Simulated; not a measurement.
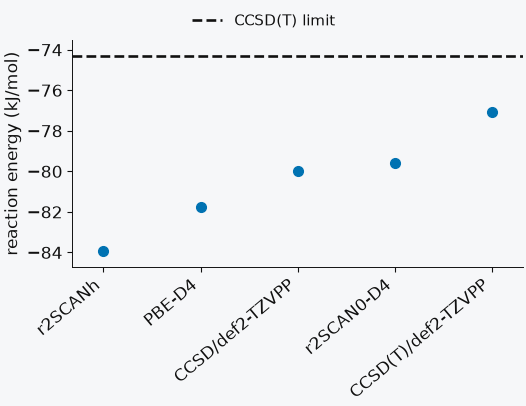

Electronic reaction energy of HfHSeF₃ ([F][Hf]([F])([F])[SeH]) + HF (F) → HfF₄ ([F][Hf]([F])([F])[F]) + H₂Se ([SeH2]) (SMILES in brackets) at several levels (functionals in def2-TZVPP unless a basis is named), isolated molecules at PBE0-D4 triple-zeta geometries, minima by their frequencies, no zero-point or thermal terms. The line is frozen-core CCSD(T) at the basis limit (MP2 extrapolated from triple and quadruple zeta, plus CCSD(T) less MP2 in a smaller set). No dispersion term is added to r2SCANh. The distance of CCSD/def2-TZVPP and CCSD(T)/def2-TZVPP to the limit includes basis error. Core potentials past Kr.

### What range do the values span, the line included?

From −83.9 kJ/mol (r2SCANh) to −74.3 kJ/mol (CCSD(T) limit).

### Give the values.

```
             level  kJ/mol  less CCSD(T) limit
           r2SCANh   −83.9                −9.7
            PBE-D4   −81.8                −7.5
   CCSD/def2-TZVPP   −80.0                −5.7
        r2SCAN0-D4   −79.6                −5.3
CCSD(T)/def2-TZVPP   −77.1                −2.8
     CCSD(T) limit   −74.3                 0.0
```

Known limits of this run: no scalar relativity up to krypton; outer-core shells are correlated without core-valence functions, which makes the correlated values less sure; spin-orbit coupling is left out, and with Hf it can shift these values.
